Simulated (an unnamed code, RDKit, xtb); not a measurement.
**Isomers of C2H5Br2Ga, a sample narrowed down**

A sample of isomers of C2H5Br2Ga is drawn. Aim: find which of them has the lowest free energy at 298.15 K, then its properties. The sample is small against all isomers, and the most stable one of this formula need not be in it.

Plan: many cheap relaxations first (GFN2-xTB), then density-functional screening, relaxation at B3LYP-D3(BJ)/def2-SVP, vibrations (at GFN2-xTB) and a final energy. The numbers are computed, not measured.

2 further runs of the same task are left out: 2 set aside as unsound or not needed.

## (1) Possible bonding patterns

Isomers were taken from a list of plausible structures; this is a sample, not all of them. That gives 3 candidates.

```
label                  SMILES     spin
 c159     Br[CH2][GaH][CH2]Br  singlet
 c526    [CH3][GaH][CH](Br)Br  singlet
 c661  [CH3][Ga]([Br])[CH2]Br  singlet
```

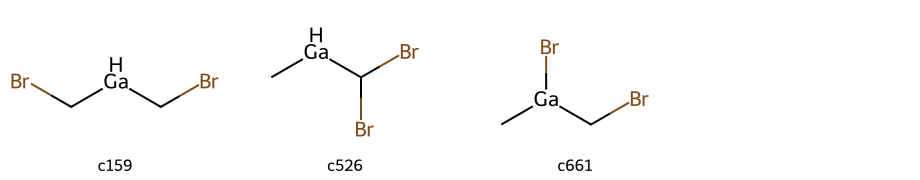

Structural formulas of the candidates.

Candidates are built by distance geometry, with a force field where one applies, in up to four conformers (letters a to d).

## (2) Cheap relaxation of all starts

All 12 starts are relaxed the same way. One of them, c159a (taken from a list of positional isomers, embedded by distance geometry), in full:

start.xyz reads:

```xyz
10
c159a
C      0.955768     0.261912    -0.670204
C     -0.880466    -1.812059     0.944921
Br    -0.289128     0.382556    -2.123566
Br     0.218127    -2.992330    -0.108216
Ga    -0.016657    -0.051220     1.196933
H      1.582796    -0.661368    -0.758562
H      1.573154     1.207391    -0.657604
H      0.673708     0.389062     2.303913
H     -1.733768    -1.406361     0.317780
H     -1.209594    -2.305733     1.860675
```

Run with:

```bash
$ xtb start.xyz --gfn 2 --opt
```

What it wrote (excerpt; [...] marks lines left out):

```text
* xtb version 6.7.1
[...]
          :  # basis functions                  43          :
[...]
          :  # electrons                        30          :
[...]
          :  Hamiltonian                  GFN2-xTB          :
[...]
          :  net charge                          0          :
          :  unpaired electrons                  0          :
[...]
   *** convergence criteria satisfied after 15 iterations ***
[...]
   *** GEOMETRY OPTIMIZATION CONVERGED AFTER 33 ITERATIONS ***
[...]
   *** convergence criteria satisfied after 3 iterations ***
[...]
         ::                     SUMMARY                     ::
         :::::::::::::::::::::::::::::::::::::::::::::::::::::
         :: total energy             -16.158261825822 Eh    ::
         :: gradient norm              0.000611809398 Eh/a0 ::
         :: HOMO-LUMO gap              4.261888097946 eV    ::
         ::.................................................::
         :: SCC energy               -16.247043683735 Eh    ::
         :: -> isotropic ES            0.015944138739 Eh    ::
         :: -> anisotropic ES         -0.000435740991 Eh    ::
         :: -> anisotropic XC         -0.012695439202 Eh    ::
         :: -> dispersion             -0.007769835751 Eh    ::
         :: repulsion energy           0.088781857914 Eh    ::
         :: add. restraining           0.000000000000 Eh    ::
         :: total charge               0.000000000000 e     ::
         :::::::::::::::::::::::::::::::::::::::::::::::::::::
[...]
        15        2.0000           -0.4258660             -11.5884 (HOMO)
        16                         -0.2692445              -7.3265 (LUMO)
[...]
     #   Z          covCN         q      C6AA      α(0)
     1   6 C        3.613    -0.053    22.060     6.780
     2   6 C        3.613    -0.053    22.061     6.780
     3  35 Br       1.653    -0.073   187.046    22.052
     4  35 Br       1.653    -0.073   187.046    22.052
     5  31 Ga       4.118    -0.001   218.818    33.173
     6   1 H        0.925     0.073     2.055     2.242
     7   1 H        0.925     0.068     2.103     2.268
     8   1 H        0.909    -0.029     3.620     2.976
     9   1 H        0.925     0.073     2.056     2.242
    10   1 H        0.925     0.068     2.104     2.268
[...]
     #   Z sym  total        # sym  WBO       # sym  WBO       # sym  WBO
 ---------------------------------------------------------------------------
     1   6 C    3.787 --     7 H    0.946     6 H    0.939     3 Br   0.902
                             5 Ga   0.827
     2   6 C    3.787 --    10 H    0.946     9 H    0.939     4 Br   0.903
                             5 Ga   0.827
     3  35 Br   1.369 --     1 C    0.902     5 Ga   0.423
     4  35 Br   1.370 --     2 C    0.903     5 Ga   0.423
     5  31 Ga   3.455 --     1 C    0.827     2 C    0.827     8 H    0.788
                             4 Br   0.423     3 Br   0.423
     6   1 H    0.995 --     1 C    0.939
     7   1 H    0.995 --     1 C    0.946
     8   1 H    0.999 --     5 Ga   0.788
     9   1 H    0.995 --     2 C    0.939
    10   1 H    0.995 --     2 C    0.946
[...]
molecular dipole:
                 x           y           z       tot (Debye)
 q only:       -0.064      -0.246      -0.389
   full:       -0.036      -0.163      -0.261       0.788
molecular quadrupole (traceless):
[...]
          | TOTAL ENERGY              -16.158261825822 Eh   |
          | GRADIENT NORM               0.000611809398 Eh/α |
          | HOMO-LUMO GAP               4.261888097946 eV   |
           -------------------------------------------------
[...]
```

## (3) Distinct minima at GFN2-xTB

12 of the 12 relaxations converged; the search merged 3 into others by its test of bonds and energy. 9 distinct structures remain:

```csv
label,start,SMILES after,spin,energy (kcal/mol),note
c661d,drawn,[CH3][Ga]1([Br])[CH2][Br]1 ‡,singlet,0.0,bonds changed
c661b,drawn,[CH3][Ga]([Br])[CH2]Br,singlet,1.7,
c159a,drawn,[CH2]1[Br][GaH]12[CH2][Br]2 ‡,singlet,47.5,bonds changed
c159c,drawn,[CH2]1[Br][GaH]12[CH2][Br]2 ‡,singlet,49.2,bonds changed
c159b,drawn,[Br][CH2][GaH]1[CH2][Br]1 ‡,singlet,50.5,bonds changed
c159d,drawn,[Br][CH2][GaH]1[CH2][Br]1 ‡,singlet,50.5,bonds changed
c526a,drawn,[CH3][GaH]1[Br][CH]1[Br] ‡,singlet,50.9,bonds changed
c526c,drawn,[CH3][GaH]1[Br][CH]1[Br] ‡,singlet,51.7,bonds changed
c526b,drawn,[CH3][GaH]1[Br][CH]1[Br] ‡,singlet,51.9,bonds changed
```

‡ marks the bonded skeleton alone, with all bonds drawn single: no Lewis structure was assigned that passes a check against the bond lengths.

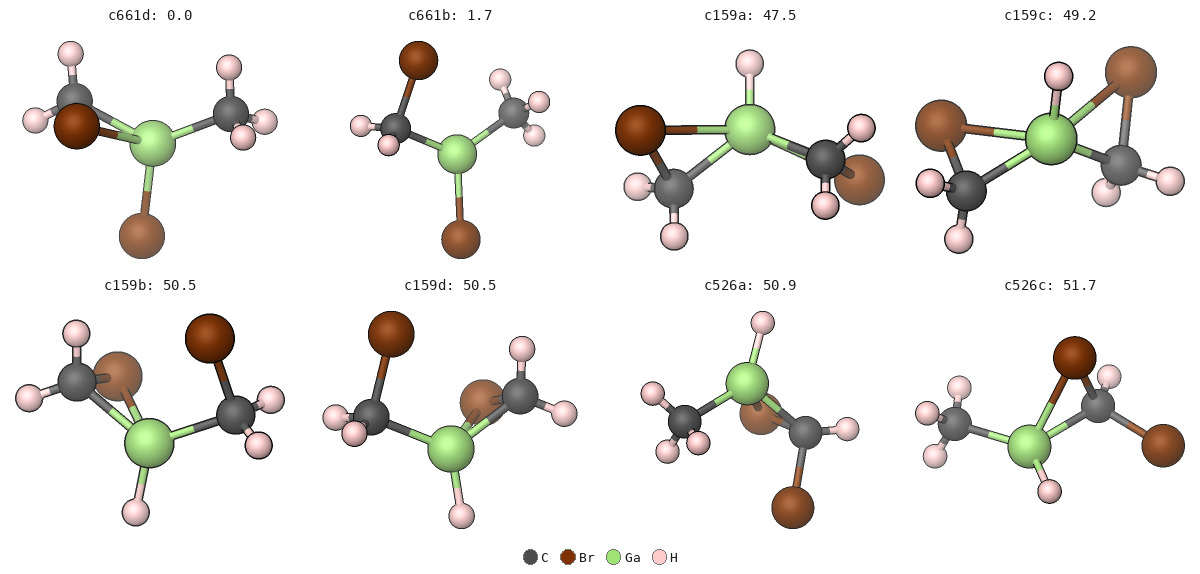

The 8 lowest minima that did not fall apart, with their GFN2-xTB energies in kcal/mol.

## (4) Single points on the low minima

A choice of the minima (the low ones first, few conformers of a pattern, up to a cap) and the lowest that fell apart get a single point at r2SCAN-D4/def2-SVP on the tight-binding geometry, and one at HF/STO-3G for comparison. Some singlets are also tried as triplets at the same geometry (label ending in t). The first, c661d:

input.yaml reads:

```yaml
crystal:
  periodic: [false, false, false]
  atoms:
    - symbol: C
      position_ang: [1.346391, 1.164276, 0.081865]
    - symbol: C
      position_ang: [-0.764221, -1.767608, -0.309753]
    - symbol: Br
      position_ang: [2.533304, -2.294717, 1.039230]
    - symbol: Br
      position_ang: [-1.403545, -1.095185, 1.467432]
    - symbol: Ga
      position_ang: [0.993274, -0.832969, 0.156093]
    - symbol: H
      position_ang: [1.358443, 1.574544, 1.096272]
    - symbol: H
      position_ang: [0.573738, 1.677380, -0.493109]
    - symbol: H
      position_ang: [2.321194, 1.358162, -0.373165]
    - symbol: H
      position_ang: [-0.835389, -2.855823, -0.259771]
    - symbol: H
      position_ang: [-1.470809, -1.379448, -1.040657]
basis:
  gaussian: {orbitals: def2-SVP}
total_charge: 0
hamiltonian: {xc: r2scan, dispersion: d4}
scf: {lower_state_search: off}
output: {orbitals: {seedname: orbitals}}
```

Run with:

```bash
$ dft run input.yaml --threads 2 --pin off --max-ram 5220MiB --events-out events.jsonl --progress --plain --runs-dir runs
```

What it wrote (excerpt; [...] marks lines left out):

```text
Warning: RAYON_NUM_THREADS=2 ignored (pool sized by the plan → 2); use --threads N
Functional definition: r2SCAN
  name "r2SCAN"
[...]
1651 factors; their error is unknown
[...]
mean field -194600.86048375 eV, -7151.4497175770 hartree, gradient 3.8e-6 eV, S^2 0.000000; 0 other end points of the search recorded, 0 dependent functions left out
reference -194600.86049409 eV, -7151.4497179568 hartree; 59, 59 occupied and 90, 90 virtual orbitals, 1651 factors
Total energy: -194600.92926177 eV, -7151.4522451228 hartree
Checks for a lower state left out: stability, starts, cluster_reference, orbital_swaps, neighbouring_geometries, increment
```

Wall time 3.3 s (2 threads of Intel Xeon at 2.70GHz, shared host); peak memory 0.23 GiB.

Relative energies in kcal/mol, each column from its lowest structure that stays in one piece:

```csv
label,SMILES,spin,GFN2-xTB,HF/STO-3G,r2SCAN-D4/def2-SVP
c661d,[CH3][Ga]1([Br])[CH2][Br]1 ‡,singlet,0.0,0.0,0.0
c661b,[CH3][Ga]([Br])[CH2]Br,singlet,1.7,9.4,1.8
c159a,[CH2]1[Br][GaH]12[CH2][Br]2 ‡,singlet,47.5,46.3,51.1
c159c,[CH2]1[Br][GaH]12[CH2][Br]2 ‡,singlet,49.2,52.5,54.2
c661bt,[CH3][Ga]([Br])[CH2]Br,triplet,–,–,102.2
c661dt,[CH3][Ga]1([Br])[CH2][Br]1 ‡,triplet,–,–,102.6
c159at,[CH2]1[Br][GaH]12[CH2][Br]2 ‡,triplet,–,–,159.5
```

‡ marks the bonded skeleton alone, with all bonds drawn single: no Lewis structure was assigned that passes a check against the bond lengths.

## (5) Third filter: density-functional geometries

3 candidates are relaxed at B3LYP-D3(BJ)/def2-SVP (chosen among the lowest in one piece). The first, c661d:

Edit input.yaml of step 4 so:

```diff
@@ -24,6 +24,10 @@
 basis:
-  gaussian: {orbitals: def2-SVP}
-total_charge: 0
-hamiltonian: {xc: r2scan, dispersion: d4}
-scf: {lower_state_search: off}
-output: {orbitals: {seedname: orbitals}}
+  gaussian:
+    orbitals: def2-SVP
+hamiltonian:
+  xc: {name: B3LYP}
+  dispersion: d3bj
+scf:
+  lower_state_search: "off"
+relax:
+  f_tol: 0.006
```

Run with:

```bash
$ dft run input.yaml --threads 2 --pin off --max-ram 5220MiB --events-out events.jsonl --progress --plain --runs-dir runs
```

What it wrote (excerpt; [...] marks lines left out):

```text
Warning: RAYON_NUM_THREADS=2 ignored (pool sized by the plan → 2); use --threads N
[...]
Functional definition: B3LYP
  name "B3LYP"
[...]
1583 factors; integrals over basis functions are off by at most 4.4e-4 eV
[...]
mean field -194605.56200884 eV, -7151.6224954374 hartree, gradient 3.6e-6 eV, S^2 0.000000; 0 other end points of the search recorded, 0 dependent functions left out
[...]
reference -194605.56229520 eV, -7151.6225059607 hartree; 59, 59 occupied and 90, 90 virtual orbitals, 1583 factors
relax step   1: F+E_penalty+E_count = -194606.05219746 eV  Δ(F+E_penalty+E_count) = +0.000e0 eV  max|allowed force component| = 8.727e-1 eV/Å  Δτ_max = 0.0000 Å  (15 SCF iters, accepted)
[...]
relax step   6: F+E_penalty+E_count = -194606.20823913 eV  Δ(F+E_penalty+E_count) = -2.827e-3 eV  max|allowed force component| = 5.866e-2 eV/Å  Δτ_max = 0.1000 Å  (18 SCF iters, accepted)
[...]
Atom 1 at    -0.742255    -1.713942    -0.231151 Å, force    -0.000340     0.000307    -0.000224 eV/Å
Atom 2 at     2.561177    -2.197361     1.135168 Å, force    -0.000064     0.000759    -0.000051 eV/Å
Atom 3 at    -1.846546    -1.183362     1.338924 Å, force     0.000136    -0.000114    -0.000119 eV/Å
Atom 4 at     0.951628    -0.790342     0.220075 Å, force    -0.000361    -0.000542    -0.000368 eV/Å
Atom 5 at     1.825980     1.473131     1.013927 Å, force    -0.002027    -0.000896    -0.004289 eV/Å
Atom 6 at     0.444194     1.708606    -0.110642 Å, force     0.003669    -0.002495     0.001055 eV/Å
Atom 7 at     2.070022     1.289897    -0.741230 Å, force    -0.003630    -0.000519     0.004276 eV/Å
Atom 8 at    -0.692230    -2.808432    -0.223045 Å, force    -0.000180     0.000015     0.000156 eV/Å
Atom 9 at    -1.276045    -1.354855    -1.119523 Å, force     0.000213    -0.000100     0.000131 eV/Å
Dipole moment:    -0.160349     0.269820    -0.444768 e Å
Checks for a lower state left out: stability, starts, cluster_reference, orbital_swaps, neighbouring_geometries, increment
```

It took 2 min on 2 threads of Intel Xeon at 2.70GHz, shared host; peak memory 0.5 GiB.

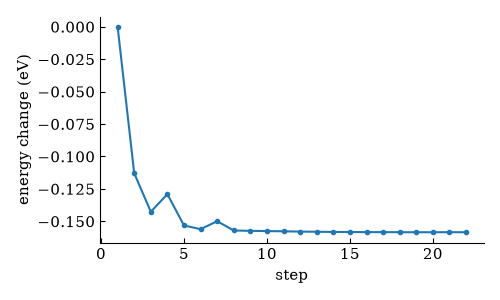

Energy along the run, all evaluated steps.

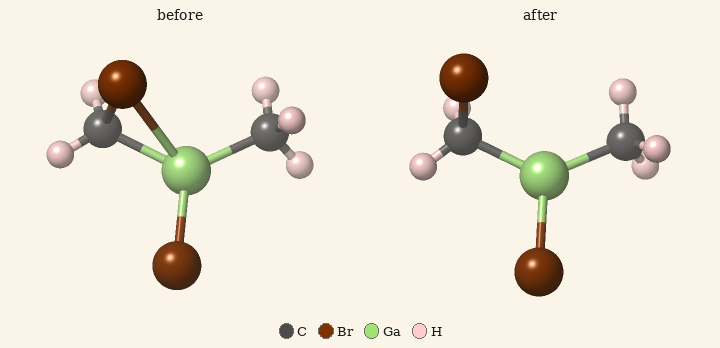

Before and after, at one scale.

After the run. Bond lengths: C2–Br4 1.992 Å, C1–Ga5 1.963 Å, C2–Ga5 1.981 Å, Br3–Ga5 2.325 Å, C1–H6 1.100 Å, C1–H7 1.100 Å, C1–H8 1.102 Å, C2–H9 1.096 Å, C2–H10 1.097 Å. Some angles: Br4–C2–Ga5 99.8°, C1–Ga5–C2 128.0°, C1–Ga5–Br3 118.4°, C2–Ga5–Br3 113.5°, Br4–C2–H9 106.6°, Br4–C2–H10 106.3°, Ga5–C2–H9 115.1°, Ga5–C2–H10 116.6°, Ga5–C1–H6 109.7°, Ga5–C1–H7 111.0°.

(Continued in part 2 of 2.)
